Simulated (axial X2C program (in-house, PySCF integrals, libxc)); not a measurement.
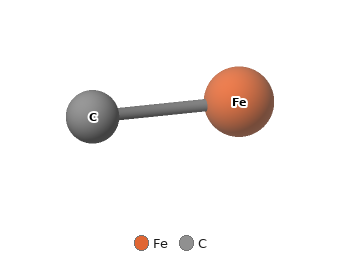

The molecule at the reference distance of 1.609 Å.

Relativistic diatomic calculation for FeC⁺

System: FeC⁺, single determinant with Ω = 5/2.
Method: HF, two-component X2C with atomic mean-field Coulomb and Gaunt terms, Fe dyall-cv3z, C dyall-v3z (cores contracted) (axial X2C program (in-house, PySCF integrals, libxc)).

Input:
```
{"zs": [26, 6], "q": 1, "bas": ["dyall-cv3z", "dyall-v3z"], "levels": ["PBE0", "HF", "PW91"], "cc": true, "r0": 1.76, "thr": -2.0, "nmax": 90, "npts": 10, "nst": 2, "ntry": 6}
```

The line is the task of a batch: nuclear charges, charge, bases, the levels to run, a first guess of the distance and further settings. This report covers HF with spin-orbit coupling. The log is that of the reference distance 1.609 Å.

Launched within a batch (the task file carries these settings):
```bash
python <driver script> task.json out
```

The program's output:
```
two-component X2C + atomic mean field  HF
basis functions 150  fitting functions 854  grid points 5074
iter        total energy     max residual
   1      -1308.394226570     2.16e-01
   2      -1308.457465982     3.19e-02
   3      -1308.478810576     1.75e-01
   4      -1308.499706328     2.90e-02
   5      -1308.502062154     9.50e-03
   6      -1308.503253907     8.24e-03
   7      -1308.503424026     4.30e-03
   8      -1308.503503106     4.71e-04
   9      -1308.503509522     3.53e-04
  10      -1308.503510950     1.95e-04
  11      -1308.503511232     5.63e-05
  12      -1308.503511288     2.69e-05
  13      -1308.503511298     1.32e-05
  14      -1308.503511301     9.58e-06
  15      -1308.503511303     6.03e-06
  16      -1308.503511303     5.04e-06
  17      -1308.503511304     2.56e-06
converged
one-electron -1900.21829653  Coulomb 600.84510856  exact exchange -60.08860080  xc functional 0.00000000  nuclear repulsion 51.30618080  atomic mean-field constant -0.34790334
correlated 11  virtual 227  natural virtual 90  E(MP2) -0.293696112  MP2 remainder -0.015678602
iter   CCSD correlation   residual
   1     -0.279243750   1.51e-01
   2     -0.291555069   9.87e-02
   3     -0.306528341   7.15e-02
   4     -0.314713140   4.52e-02
   5     -0.320201135   2.84e-02
   6     -0.321835753   1.66e-02
   7     -0.323108783   8.79e-03
   8     -0.323163292   4.33e-03
   9     -0.323217049   2.45e-03
  10     -0.323300088   1.21e-03
  11     -0.323255720   5.81e-04
  12     -0.323294134   2.96e-04
  13     -0.323288225   1.53e-04
  14     -0.323291222   9.39e-05
  15     -0.323291957   6.00e-05
  16     -0.323291963   3.13e-05
  17     -0.323291233   1.53e-05
  18     -0.323290860   7.97e-06
  19     -0.323290561   4.19e-06
  20     -0.323290622   2.32e-06
  21     -0.323290593   1.49e-06
  22     -0.323290634   8.65e-07
  23     -0.323290655   4.60e-07
  24     -0.323290662   2.87e-07
(T) -0.017297612113605983  T1 0.1303  D1 0.2493  max T2 0.097
```

The points of the curve:

| R (Å) | E (hartree) | dipole (D; origin at the first atom, positive when the second is positive) | highest filled (eV) | lowest empty (eV) |
| --- | --- | --- | --- | --- |
| 1.512 | −1308.465979 | −2.59 | −18.37 | −6.37 |
| 1.561 | −1308.486751 | −2.73 | −18.04 | −6.45 |
| 1.609 | −1308.503511 | −2.86 | −17.74 | −6.53 |
| 1.665 | −1308.518412 | −3.01 | −17.42 | −6.63 |
| 1.722 | −1308.528941 | −3.17 | −17.12 | −6.73 |

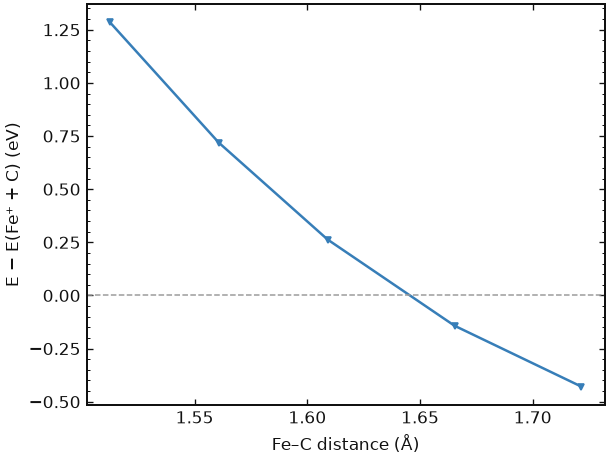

Energy at 5 bond lengths, for one set of occupations held fixed; the line joins the points. The lowest point is at 1.72 Å, the end of the range, so no minimum is bracketed. The lowest point lies 0.43 eV below Fe⁺ + C.

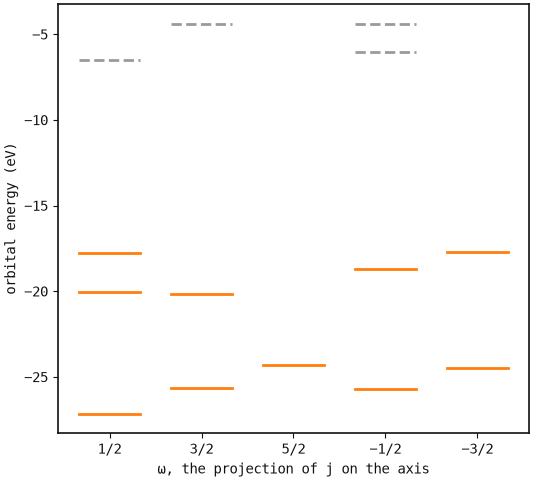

Orbital energies near the frontier at 1.61 Å, filled (solid) and empty (dashed). The highest filled spinor (−3/2; 78 % C p, 15 % Fe d) lies at −17.74 eV, the lowest empty one (1/2; 46 % Fe s, 40 % Fe p) at −6.53 eV.

Key numbers:

- outcome: converged
- hardware: 1 thread of Intel Xeon (Granite Rapids), 12 GiB of memory available, shared host
- wall time: 2.5 s
- peak memory: 0.67 GiB

Remarks:

Hartree–Fock lacks correlation, so it usually binds too weakly. To bear in mind: 5 of the 10 points asked for were kept.
